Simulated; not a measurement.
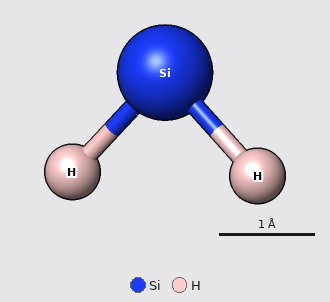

The starting structure (ball-and-stick view, seen at a tilt).

Geometry relaxation of SiH2 (charge −1)

System: SiH2, charge −1, multiplicity 2.
Method: wB97X-V/def2-SVP, UKS.

The geometry comes from this level: PBE0-D4/def2-TZVP. Figures and captions count atoms from 1; the log counts them from 0 in places.

Input:
```yaml
basis:
  gaussian:
    orbitals: def2-SVP
crystal:
  periodic: [false, false, false]
  atoms:
    - {symbol: Si, position_ang: [-0.491200, 0.468600, -0.213600]}
    - {symbol: H, position_ang: [0.840300, 0.578600, 0.522500]}
    - {symbol: H, position_ang: [-0.349100, -1.047200, -0.308900]}
magnetization:
  spin_polarized: true
  initial_magnetization: 1
total_charge: -1
relax: {}
hamiltonian:
  xc: {name: wB97X-V}
```

Machine: 1 thread of Arm Neoverse V2, 24 GiB of memory available, shared host.

Run as:
```bash
dft run in.yaml --threads 1 --pin off --max-ram 3480MiB --events-out events.jsonl --progress --plain --runs-dir runs
```

What the program printed:
```
The last accepted step is kept in runs//last_step.txt (removed where the run ends without a failure and the disk answers)
Functional definition: wB97X-V
  name "wB97X-V"
  parameter omega = 0.3/bohr
  parameter cx = 0.167
  parameter cx1 = 0.603
  parameter cx2 = 1.194
  parameter css0 = 0.556
  parameter css1 = -0.257
  parameter cos0 = 1.219
  parameter cos1 = -1.850
  parameter b = 6.0
  parameter c = 0.01
  exchange = spin_sum(e_x_unif_sr(omega)*poly(b97_u_x, 1 - cx, cx1, cx2)) + cx*exact_x_sr(omega) + exact_x_lr(omega)
  correlation = spin_sum(e_c_pw_same_spin*poly(b97_u_same, css0, css1))
      + integral(e_c_pw_opposite_spin*poly(b97_u_opposite, cos0, cos1)) + vv10(b, c)
282 factors; integrals over basis functions are off by at most 2.1e-4 eV
129 factors; integrals over basis functions are off by at most 1.3e-6 eV
mean field evaluation 1: about -7904.3276 eV, gradient 5.1e0 eV
mean field evaluation 2: about -7904.5749 eV, gradient 1.3e0 eV
mean field evaluation 4: about -7904.5965 eV, gradient 7.5e-2 eV
mean field evaluation 8: about -7904.5992 eV, gradient 1.0e-3 eV
mean field -7904.59922329 eV, -290.4886635261 hartree, gradient 3.0e-5 eV, S^2 0.754441; 0 other end points of the search recorded, 0 dependent functions left out
the calculation of the forces begins
reference -7904.59922241 eV, -290.4886634938 hartree; 9, 8 occupied and 19, 20 virtual orbitals, 282 factors
relax step   1: F+E_penalty+E_count = -7904.59922329 eV  Δ(F+E_penalty+E_count) = +0.000e0 eV  max|allowed force component| = 5.146e-1 eV/Å  Δτ_max = 0.0000 Å  (26 SCF iters, accepted)
these checks for a lower state are left out or cut short: starts, cluster_reference, orbital_swaps, neighbouring_geometries, increment
282 factors; integrals over basis functions are off by at most 2.3e-4 eV
129 factors; integrals over basis functions are off by at most 1.3e-6 eV
mean field evaluation 16: about -7904.6156 eV, gradient 9.0e-3 eV
mean field -7904.61562808 eV, -290.4892663909 hartree, gradient 1.4e-5 eV, S^2 0.754436; 0 other end points of the search recorded, 0 dependent functions left out
the calculation of the forces begins
reference -7904.61562719 eV, -290.4892663583 hartree; 9, 8 occupied and 19, 20 virtual orbitals, 282 factors
relax step   2: F+E_penalty+E_count = -7904.61562808 eV  Δ(F+E_penalty+E_count) = -1.640e-2 eV  max|allowed force component| = 1.808e-1 eV/Å  Δτ_max = 0.0299 Å  (23 SCF iters, accepted)
these checks for a lower state are left out or cut short: starts, cluster_reference, orbital_swaps, neighbouring_geometries, increment
282 factors; integrals over basis functions are off by at most 2.5e-4 eV
129 factors; integrals over basis functions are off by at most 1.3e-6 eV
mean field -7904.61668787 eV, -290.4893053374 hartree, gradient 1.5e-5 eV, S^2 0.754423; 0 other end points of the search recorded, 0 dependent functions left out
the calculation of the forces begins
reference -7904.61668697 eV, -290.4893053047 hartree; 9, 8 occupied and 19, 20 virtual orbitals, 282 factors
relax step   3: F+E_penalty+E_count = -7904.61668787 eV  Δ(F+E_penalty+E_count) = -1.060e-3 eV  max|allowed force component| = 7.581e-2 eV/Å  Δτ_max = 0.0204 Å  (24 SCF iters, accepted)
these checks for a lower state are left out or cut short: starts, cluster_reference, orbital_swaps, neighbouring_geometries, increment
282 factors; integrals over basis functions are off by at most 2.5e-4 eV
129 factors; integrals over basis functions are off by at most 1.3e-6 eV
mean field -7904.61780593 eV, -290.4893464256 hartree, gradient 1.2e-5 eV, S^2 0.754429; 0 other end points of the search recorded, 0 dependent functions left out
the calculation of the forces begins
reference -7904.61780504 eV, -290.4893463929 hartree; 9, 8 occupied and 19, 20 virtual orbitals, 282 factors
relax step   4: F+E_penalty+E_count = -7904.61780593 eV  Δ(F+E_penalty+E_count) = -1.118e-3 eV  max|allowed force component| = 2.527e-3 eV/Å  Δτ_max = 0.0126 Å  (25 SCF iters, accepted)
282 factors; integrals over basis functions are off by at most 2.5e-4 eV
129 factors; integrals over basis functions are off by at most 1.3e-6 eV
mean field evaluation 32: about -7904.6154 eV, gradient 9.1e-3 eV
```

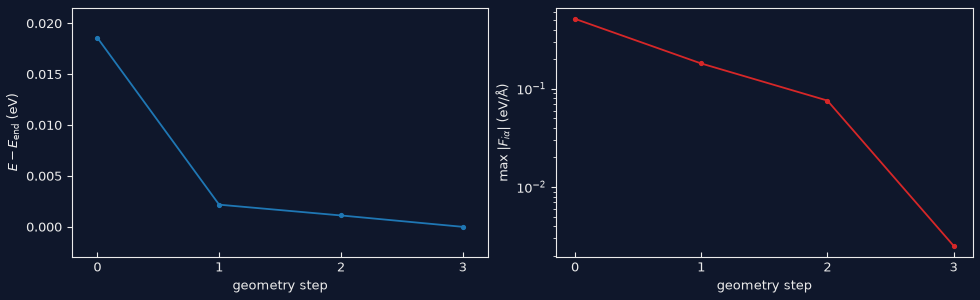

Progress of the relaxation, step by step (the first geometry is step 0 here and step 1 in the log).

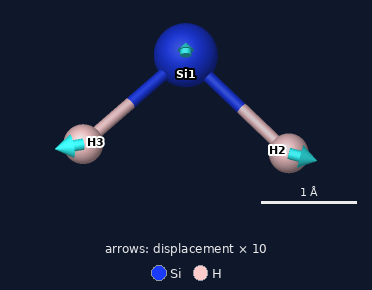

The starting structure with the displacements as teal arrows, magnified 10 times (ball-and-stick view, seen at a tilt). The two geometries are laid on each other by the best rigid fit. Over 3 geometry steps the energy falls by 0.019 eV. The largest force component goes from 0.51 to 0.0025 eV/Å. The largest moves after the best rigid fit, 0.031 Å, are those of H2 and H3. Largest moves by element: H 0.031 Å, Si 0.014 Å. Distances before and after: Si1–H2 1.525 → 1.562 Å. (Atoms are counted from 1 in the order of the input.)

```
mean field -7904.61780593 eV, -290.4893464256 hartree, gradient 1.2e-5 eV, S^2 0.754429; 1 other end points of the search recorded, 0 dependent functions left out
the calculation of the forces begins
reference -7904.61780504 eV, -290.4893463929 hartree; 9, 8 occupied and 19, 20 virtual orbitals, 282 factors
Total energy: -7904.61780504 eV, -290.4893463929 hartree
Atom 0 at    -0.501213     0.478139    -0.217956 Å, force     0.000479    -0.000458     0.000208 eV/Å
Atom 1 at     0.861836     0.596417     0.536231 Å, force    -0.001920    -0.002069    -0.001279 eV/Å
Atom 2 at    -0.360623    -1.074556    -0.318276 Å, force     0.001441     0.002527     0.001071 eV/Å
Dipole moment:     0.044172    -0.042138     0.019208 e Å
```

Trajectory as extended XYZ (Å, eV, eV/Å), 4 frames, from step=1 to step=4:
```
3
Properties=species:S:1:pos:R:3:forces:R:3 step=1 energy=-7904.59922
Si   -0.4912    0.4686   -0.2136   -0.4655   0.4437  -0.2025
H     0.8403    0.5786    0.5225    0.4471   0.0710   0.2510
H    -0.3491   -1.0472   -0.3089    0.0184  -0.5146  -0.0486
3
Properties=species:S:1:pos:R:3:forces:R:3 step=2 energy=-7904.61563
Si   -0.4936    0.4709   -0.2146   -0.1808   0.1724  -0.0787
H     0.8578    0.5997    0.5344    0.1344  -0.0261   0.0701
H    -0.3642   -1.0706   -0.3198    0.0464  -0.1463   0.0086
3
Properties=species:S:1:pos:R:3:forces:R:3 step=3 energy=-7904.61669
Si   -0.5077    0.4843   -0.2208    0.0758  -0.0723   0.0330
H     0.8587    0.5846    0.5332   -0.0202   0.0603  -0.0041
H    -0.3510   -1.0690   -0.3124   -0.0556   0.0120  -0.0288
3
Properties=species:S:1:pos:R:3:forces:R:3 step=4 energy=-7904.61781
Si   -0.5012    0.4781   -0.2180    0.0005  -0.0005   0.0002
H     0.8618    0.5964    0.5362   -0.0019  -0.0021  -0.0013
H    -0.3606   -1.0746   -0.3183    0.0014   0.0025   0.0011
```

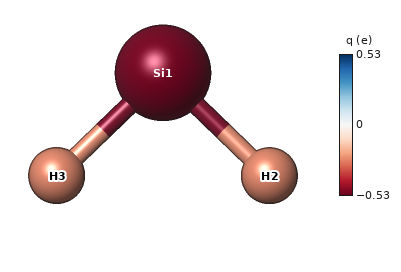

Mulliken charges, as the colour of each atom (ball-and-stick view, seen on its broad side; atoms are numbered from 1 in the order of the input). By element: Si −0.50 and H −0.25 e.

Summary:

| quantity | value |
| --- | --- |
| outcome | converged |
| total energy | −290.489346 hartree |
| basis functions | 28 |
| largest force | 0.003 eV/Å |
| ⟨S²⟩ | 0.754 |
| SCF solution under orbital rotations | stable |
| wall time | 7.5 s |
| peak memory | 0.12 GiB |
